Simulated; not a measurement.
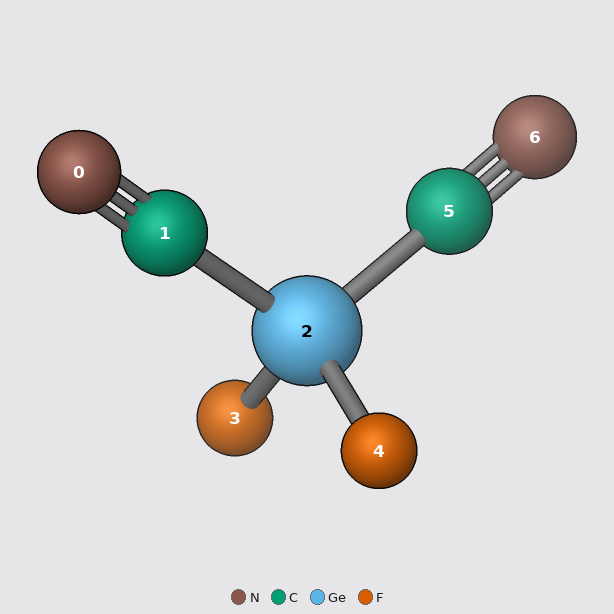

Starting geometry of the run. Atoms are numbered from 0, in the order of the input.

The calculation was set up as follows.

```yaml
crystal:
  periodic: [false, false, false]
  atoms:
    - {symbol: N, position_ang: [0.151911, -2.001755, 1.949079]}
    - {symbol: C, position_ang: [0.140966, -1.314639, 1.027104]}
    - {symbol: Ge, position_ang: [0.114197, -0.157644, -0.472042]}
    - {symbol: F, position_ang: [-0.999445, -0.751237, -1.610475]}
    - {symbol: F, position_ang: [1.650645, -0.156610, -1.198621]}
    - {symbol: C, position_ang: [-0.355131, 1.620041, -0.017776]}
    - {symbol: N, position_ang: [-0.641843, 2.693844, 0.277232]}
basis:
  gaussian: {orbitals: "6-31G*"}
hamiltonian: {xc: {name: revPBE}}
md: {timestep: 1 fs, n_steps: 50, ensemble: nve, temperature: 300, initial_velocities: maxwell_boltzmann, seed: 326}
```

Command:

```sh
dft run in.yaml --threads 4 --pin off --events-out ev --progress --plain --max-ram 10444MiB
```

Result (its end):

```
mean field -66990.88979190 eV, -2461.8697917963 hartree, gradient 2.1e-5 eV, S^2 0.000000; 0 other end points of the search recorded, 0 dependent functions left out
the calculation of the forces begins
reference -66990.88984117 eV, -2461.8697936071 hartree; 38, 38 occupied and 87, 87 virtual orbitals, 1281 factors
1281 factors; their error is unknown
mean field -66990.88979190 eV, -2461.8697917963 hartree, gradient 2.1e-5 eV, S^2 0.000000; 1 other end points of the search recorded, 0 dependent functions left out
the calculation of the forces begins
reference -66990.88984117 eV, -2461.8697936071 hartree; 38, 38 occupied and 87, 87 virtual orbitals, 1281 factors
md step    50: t =    50.00 fs  T =   119.3 K  F+E_penalty+E_count = -66990.88979190 eV  E_kin = 0.077098 eV  conserved = -66990.81269430 eV  (31 SCF iters)
Total energy: -66990.88984117 eV, -2461.8697936071 hartree
Atom 0 at     0.339002    -2.121141     1.986337 Å, force    -0.719984     2.331284    -3.033748 eV/Å
Atom 1 at     0.143748    -1.387433     1.035672 Å, force     0.553713    -2.144199     2.845308 eV/Å
Atom 2 at     0.081419    -0.176144    -0.468659 Å, force     0.369351     0.793311     1.532335 eV/Å
Atom 3 at    -1.021481    -0.628516    -1.665464 Å, force    -0.878729    -0.578938    -0.963582 eV/Å
Atom 4 at     1.679585    -0.200798    -1.083348 Å, force     0.615713    -0.016432    -0.410504 eV/Å
Atom 5 at    -0.357365     1.664520    -0.032551 Å, force    -0.959357     3.336696     0.535555 eV/Å
Atom 6 at    -0.668805     2.826918     0.145990 Å, force     1.019292    -3.721722    -0.505364 eV/Å
Dipole moment:    -0.035967    -0.123739    -0.180282 e Å
```

The calculation finished and met its thresholds.

Cost: a run of the calculation behind this (7 atoms in its input) took 41 s of wall time on 4 threads of Intel Xeon Platinum 8488C. The host was shared, and the program was a development build.
